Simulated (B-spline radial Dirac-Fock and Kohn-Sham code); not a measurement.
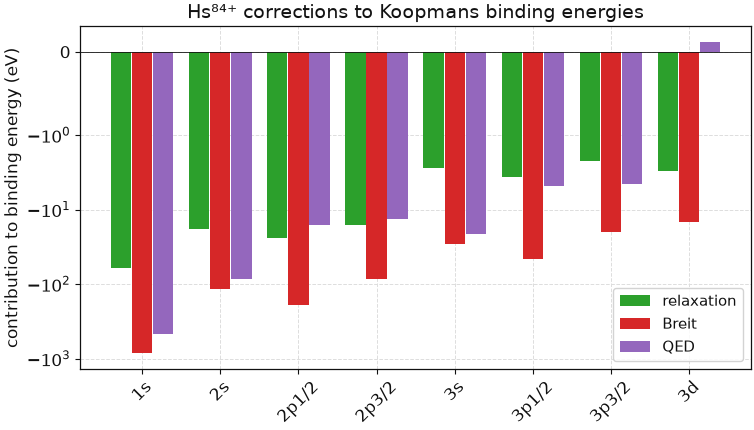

Bars give the relaxation, Breit and QED contributions (eV) to the binding energies of the deepest subshells, counted from the Koopmans value, on an axis that is logarithmic beyond ±1 eV. The figure is for hassium in charge state +84 (Hs⁸⁴⁺) in the configuration [Ar] 3d6. The calculation used Dirac–Fock ΔSCF (average of configuration, Fermi nucleus, Breit and QED terms, no correlation) (a B-spline radial code). Open shells are averaged over j.

For which subshell is the relaxation energy largest in size?

Answer. 1s, −61.2 eV.

Which correction is largest for 1s?

Answer. Breit, −853 eV.

How does the QED term of 2p1/2 compare with that of 1s?

Answer. −16 eV against −462 eV; the QED terms are weighted to the region near the nucleus, where s electrons have the most density.
